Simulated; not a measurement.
Molecular dynamics of CH6GeO2Si (part 3 of 3)

CH6GeO2Si; RKS PBE/def2-SVP. It belongs to a series of runs on one base structure; here: dynamics from the highest image of the converged band.

Geometry of the input (Å):
```
C  -1.2110  0.6725  -0.0500
O  -0.7198  0.2830  1.2656
Si 0.7528  -0.9875  1.2215
Ge 1.1137  -0.3221  -1.0736
O  -0.1835  0.9944  -0.9107
H  -1.8624  -0.1570  -0.4325
H  -1.8309  1.5796  0.1218
H  -0.8343  -0.9959  1.5939
H  1.8226  -0.2588  2.0174
H  2.3711  0.4498  -1.5523
H  0.6471  -1.3153  -2.1804
```

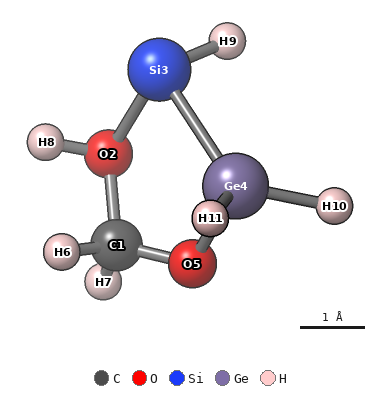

Fig. 1: The geometry at step 75 of the log (ball-and-stick view, seen at a tilt; atoms are numbered from 1 in the order of the input).

Output, continued
```
md step   199: t =    99.50 fs  T =   478.5 K  F+E_penalty+E_count = -69591.34652933 eV  E_kin = 0.556684 eV  conserved = -69590.78984512 eV  (31 SCF iters)
these checks for a lower state are left out or cut short: starts, cluster_reference, orbital_swaps, neighbouring_geometries, increment
1339 factors; their error is unknown
mean field evaluation 1600: about -69591.4122 eV, gradient 1.6e0 eV
mean field -69591.33119447 eV, -2557.4342506983 hartree, gradient 1.7e-5 eV, S^2 0.000000; 0 other end points of the search recorded, 0 dependent functions left out
the calculation of the forces begins
reference -69591.33123221 eV, -2557.4342520850 hartree; 37, 37 occupied and 85, 85 virtual orbitals, 1339 factors
1339 factors; their error is unknown
mean field -69591.33119447 eV, -2557.4342506983 hartree, gradient 1.7e-5 eV, S^2 0.000000; 1 other end points of the search recorded, 0 dependent functions left out
the calculation of the forces begins
reference -69591.33123221 eV, -2557.4342520850 hartree; 37, 37 occupied and 85, 85 virtual orbitals, 1339 factors
md step   200: t =   100.00 fs  T =   466.4 K  F+E_penalty+E_count = -69591.33119447 eV  E_kin = 0.542584 eV  conserved = -69590.78861024 eV  (30 SCF iters)
```

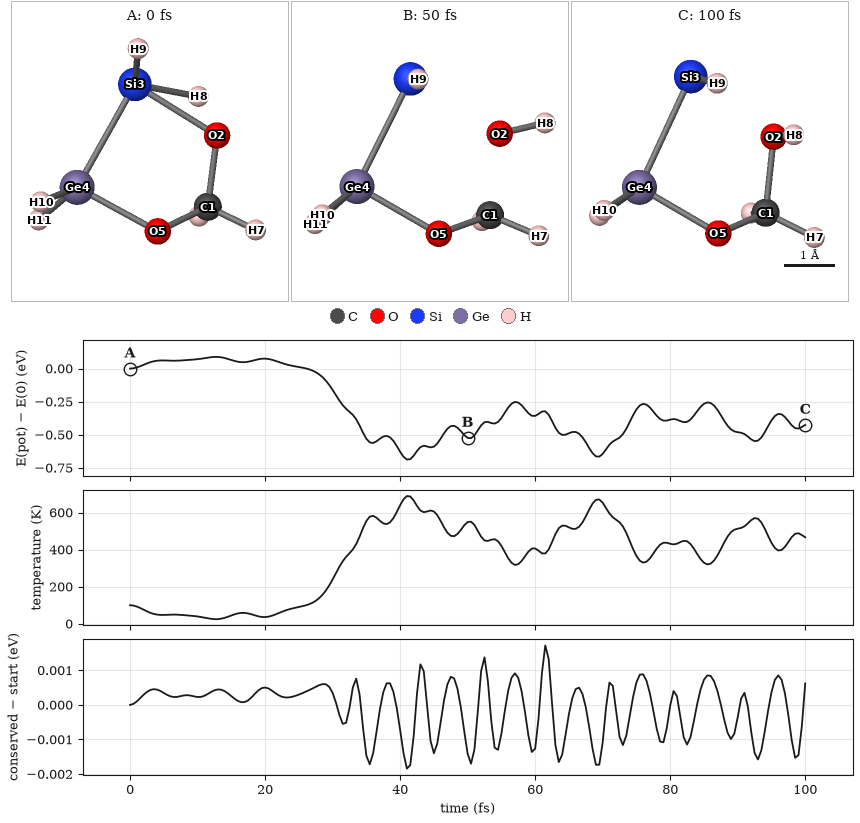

Fig. 2: Frames of the molecular dynamics (ball-and-stick, seen at a tilt) above the curves, on which the letters mark them. The trajectory kept here has 201 frames over 100 fs. The temperature starts at 100 K, ranges from 25 to 689 K and averages 459 K over the second half. The potential energy ends 0.426 eV below its first value. The conserved quantity stays within 0.0036 eV. After an unweighted best fit of the last frame on the first, the root-mean-square displacement is 0.57 Å, and H8 has moved furthest (1.54 Å).

```
Total energy: -69591.33123221 eV, -2557.4342520850 hartree
Atom 0 at    -1.206890     0.708590    -0.177189 Å, force    -0.947719    -2.044912     0.266390 eV/Å
Atom 1 at    -0.734529     0.177511     1.189099 Å, force    -1.977163    -1.096486    -1.109472 eV/Å
Atom 2 at     0.857907    -1.125093     1.289670 Å, force    -0.131834     0.930161    -0.090785 eV/Å
Atom 3 at     1.077750    -0.299289    -1.051213 Å, force     1.353892    -0.250982     0.027930 eV/Å
Atom 4 at    -0.184235     1.054868    -0.921232 Å, force     0.625080     1.042532    -0.882672 eV/Å
Atom 5 at    -1.680715    -0.239373    -0.492974 Å, force    -0.689811    -0.108866    -0.393972 eV/Å
Atom 6 at    -1.966095     1.503646    -0.036424 Å, force     0.118400     0.196585     0.356840 eV/Å
Atom 7 at    -0.471824     0.990322     1.560989 Å, force     1.153629     1.861175     1.692523 eV/Å
Atom 8 at     1.363403     0.296513     1.678250 Å, force     0.928267    -0.430016     0.221390 eV/Å
Atom 9 at     2.257237     0.592891    -1.623726 Å, force    -0.234025    -0.378821     0.083539 eV/Å
Atom 10 at     0.668607    -1.361869    -2.132124 Å, force    -0.198716     0.279631    -0.171711 eV/Å
Dipole moment:    -0.324458     0.283433     0.026380 e Å
```

Trajectory as extended XYZ (Å, eV, eV/Å), 9 of the 201 frames kept, from step=0 to step=200
```
11
Properties=species:S:1:pos:R:3:forces:R:3 step=0 time_fs=0.0 energy=-69590.90557 temperature=100.0
C    -1.2110    0.6725   -0.0500   -0.0025   0.0188  -0.0222
O    -0.7198    0.2830    1.2656    0.0188  -0.0268  -0.0050
Si    0.7528   -0.9875    1.2215    0.0003   0.0353   0.0029
Ge    1.1137   -0.3221   -1.0736   -0.0101  -0.0232  -0.0031
O    -0.1835    0.9944   -0.9107   -0.0046   0.0047   0.0137
H    -1.8624   -0.1570   -0.4325   -0.0035  -0.0019   0.0010
H    -1.8309    1.5796    0.1218    0.0022  -0.0056   0.0009
H    -0.8343   -0.9959    1.5939   -0.0028  -0.0022   0.0100
H     1.8226   -0.2588    2.0174    0.0004  -0.0053   0.0089
H     2.3711    0.4498   -1.5523   -0.0005  -0.0006   0.0039
H     0.6471   -1.3153   -2.1804    0.0023   0.0069  -0.0111
11
Properties=species:S:1:pos:R:3:forces:R:3 step=25 time_fs=12.5 energy=-69590.81758 temperature=24.7
C    -1.2239    0.6775   -0.0597   -0.0901   0.5442   0.4590
O    -0.6917    0.2727    1.2498   -0.3360   0.1473   0.1122
Si    0.7462   -0.9885    1.2179    0.5383   0.0404   0.2311
Ge    1.1146   -0.3161   -1.0674   -0.6245  -0.7526   0.2369
O    -0.1994    0.9763   -0.9149    0.1603   0.2275  -0.3318
H    -1.9277   -0.1175   -0.4247    0.1272  -0.0364   0.0244
H    -1.7989    1.6250    0.1505    0.1593  -0.4389  -0.1108
H    -0.8192   -0.9602    1.6726   -0.1206  -0.0619  -0.1149
H     1.8765   -0.2716    2.0006   -0.3194  -0.1299  -0.2172
H     2.4076    0.2836   -1.5441    0.6490   0.6479  -0.1764
H     0.6564   -1.2676   -2.1960   -0.1435  -0.1876  -0.1126
11
Properties=species:S:1:pos:R:3:forces:R:3 step=50 time_fs=25.0 energy=-69590.89388 temperature=90.2
C    -1.2168    0.6933   -0.0403   -0.2325   0.2841  -0.5805
O    -0.6915    0.2720    1.2494   -0.3253  -0.1285   0.4935
Si    0.7508   -0.9959    1.2169    0.6130  -0.2916   0.1090
Ge    1.1148   -0.3194   -1.0638   -0.0688  -0.0555  -0.0668
O    -0.2056    0.9789   -0.9412   -0.2888   0.1958   0.4344
H    -1.8838   -0.1381   -0.4002   -0.0403   0.1524   0.0297
H    -1.8369    1.6248    0.1553    0.4613  -0.5609  -0.1181
H    -0.8787   -0.9213    1.5719   -0.1043   0.4991  -0.0702
H     1.8568   -0.2350    1.9577   -0.1321  -0.0501  -0.0596
H     2.3850    0.4663   -1.4810   -0.0112  -0.0082  -0.1107
H     0.6187   -1.2752   -2.1881    0.1289  -0.0365  -0.0607
11
Properties=species:S:1:pos:R:3:forces:R:3 step=75 time_fs=37.5 energy=-69591.41900 temperature=541.7
C    -1.2068    0.7084   -0.0944   -1.3698   1.0825   0.0182
O    -0.7099    0.2748    1.2885   -1.9748  -2.2847   0.3277
Si    0.7893   -1.0297    1.2215   -0.0252  -0.9495   0.4924
Ge    1.1160   -0.3239   -1.0620    0.9970   0.6543  -0.4834
O    -0.2312    0.9955   -0.9376    0.3232  -0.1520  -0.1635
H    -1.9143   -0.1242   -0.3885    0.2149   0.1316  -0.0814
H    -1.7925    1.6389    0.1607    0.0892  -0.3896  -0.2270
H    -1.4483   -0.4591    1.4964    2.0449   1.9424   0.0057
H     1.8067   -0.1071    1.8627    0.1840   0.3434  -0.0978
H     2.2986    0.6559   -1.5639   -0.4796  -0.6021   0.0778
H     0.7255   -1.3034   -2.2376   -0.0039   0.2237   0.1315
11
Properties=species:S:1:pos:R:3:forces:R:3 step=100 time_fs=50.0 energy=-69591.42910 temperature=548.8
C    -1.2863    0.7773   -0.1662    0.2379  -0.8512   0.3745
O    -0.7709    0.2480    1.3150   -0.6904   0.5483  -0.8094
Si    0.8471   -1.0971    1.2543   -0.4259   0.5995   0.3562
Ge    1.1259   -0.3211   -1.0642   -0.0261   0.1029  -0.5597
O    -0.2353    1.0069   -0.9388   -0.2003   0.2062   0.2830
H    -1.9222   -0.0959   -0.4883   -0.0310   0.2985   0.1730
H    -1.8849    1.6926    0.0677    0.1858  -0.1269   0.0050
H    -1.5502    0.3211    1.9417    1.0378  -0.5212  -0.5362
H     1.7207    0.1485    1.5340    0.1530  -0.1500   0.2298
H     2.2328    0.5737   -1.7480   -0.0303  -0.1195   0.3723
H     0.7414   -1.2448   -2.2846   -0.2106   0.0135   0.1114
11
Properties=species:S:1:pos:R:3:forces:R:3 step=125 time_fs=62.5 energy=-69591.30178 temperature=440.6
C    -1.3299    0.8003   -0.1832    0.7735  -0.4646   0.7416
O    -0.8461    0.2316    1.2529    0.5880  -2.3364  -2.3242
Si    0.8853   -1.1336    1.3035   -0.4007   1.3860  -0.5540
Ge    1.1321   -0.3181   -1.0735   -1.4885  -0.4864   0.7824
O    -0.2501    1.0274   -0.9224    0.1124  -0.0990  -0.0732
H    -2.0373   -0.0256   -0.4904    0.4223   0.1881   0.0928
H    -1.8760    1.7330    0.0290   -0.2107   0.2674   0.2146
H    -0.8953    0.6631    2.0884   -0.3296   1.5727   1.3059
H     1.7563    0.1792    1.4613   -0.1010  -0.3585   0.3218
H     2.3058    0.4714   -1.6086    0.5445   0.4443  -0.2753
H     0.5225   -1.1628   -2.2305    0.0897  -0.1137  -0.2325
11
Properties=species:S:1:pos:R:3:forces:R:3 step=150 time_fs=75.0 energy=-69591.21389 temperature=365.6
C    -1.2992    0.7884   -0.1181   -0.6645  -1.8264  -1.4938
O    -0.8786    0.1670    1.1769    2.0249   3.2154   0.7441
Si    0.8959   -1.1157    1.3264   -0.4460  -0.2458  -0.5825
Ge    1.1196   -0.3185   -1.0754   -0.8381   0.1443   0.7425
O    -0.2462    1.0502   -0.9120    0.7107   0.2877   0.0128
H    -2.0107    0.0223   -0.5239   -0.0576   0.1186  -0.0461
H    -1.8505    1.6972    0.1667   -0.1841   0.4173   0.0308
H    -0.3829    1.0816    1.3388   -0.5778  -2.4375   1.0453
H     1.8313    0.0254    1.8299   -0.2739   0.2411  -0.2060
H     2.3758    0.4676   -1.5076    0.0897   0.1913  -0.2719
H     0.5054   -1.1010   -2.2836    0.2166  -0.1060   0.0248
11
Properties=species:S:1:pos:R:3:forces:R:3 step=175 time_fs=87.5 energy=-69591.25767 temperature=402.7
C    -1.2944    0.7071   -0.1413    1.6892   1.0830  -0.0385
O    -0.8181    0.1903    1.1534    1.0511  -0.6401   1.1893
Si    0.8843   -1.1095    1.3188   -0.3846  -0.9568  -0.5680
Ge    1.0946   -0.3131   -1.0650    0.7723   0.7827  -0.2693
O    -0.1961    1.0776   -0.9076   -0.7378  -0.8880  -0.1631
H    -2.0243   -0.0249   -0.5680    0.3798  -0.2786   0.1618
H    -1.8209    1.6303    0.1334   -0.4493   0.3594  -0.0251
H     0.0441    0.6689    1.5046   -1.6087   0.5441  -0.7368
H     1.5128    0.1782    1.9347   -0.0633   0.3051  -0.2482
H     2.3306    0.5540   -1.6275   -0.4737  -0.3567   0.3376
H     0.7323   -1.2061   -2.3224   -0.1750   0.0458   0.3604
11
Properties=species:S:1:pos:R:3:forces:R:3 step=200 time_fs=100.0 energy=-69591.33119 temperature=466.4
C    -1.2069    0.7086   -0.1772   -0.9477  -2.0449   0.2664
O    -0.7345    0.1775    1.1891   -1.9772  -1.0965  -1.1095
Si    0.8579   -1.1251    1.2897   -0.1318   0.9302  -0.0908
Ge    1.0778   -0.2993   -1.0512    1.3539  -0.2510   0.0279
O    -0.1842    1.0549   -0.9212    0.6251   1.0425  -0.8827
H    -1.6807   -0.2394   -0.4930   -0.6898  -0.1089  -0.3940
H    -1.9661    1.5036   -0.0364    0.1184   0.1966   0.3568
H    -0.4718    0.9903    1.5610    1.1536   1.8612   1.6925
H     1.3634    0.2965    1.6782    0.9283  -0.4300   0.2214
H     2.2572    0.5929   -1.6237   -0.2340  -0.3788   0.0835
H     0.6686   -1.3619   -2.1321   -0.1987   0.2796  -0.1717
```

Key numbers

| quantity | value |
| --- | --- |
| outcome | finished |
| mean temperature over the second half | 459 K |
| trajectory | 200 steps, 100 fs |
| ensemble | nve |
| temperature in the input | 100.0 K |
| time step | 0.5 fs |
| potential energy (last step) | −69591.3312 eV |
| mean-field energy (last step) | −69591.3312 eV |
| largest force (length of the vector) (last step) | 2.768 eV/Å |
| hardware | 2 threads of AMD EPYC (Zen 5), 16 GiB of memory available, shared host |
| wall time | 2.9 min (CPU time 5.6 min) |
| peak memory | 0.19 GiB |

Remarks

So short a trajectory is not equilibrated.
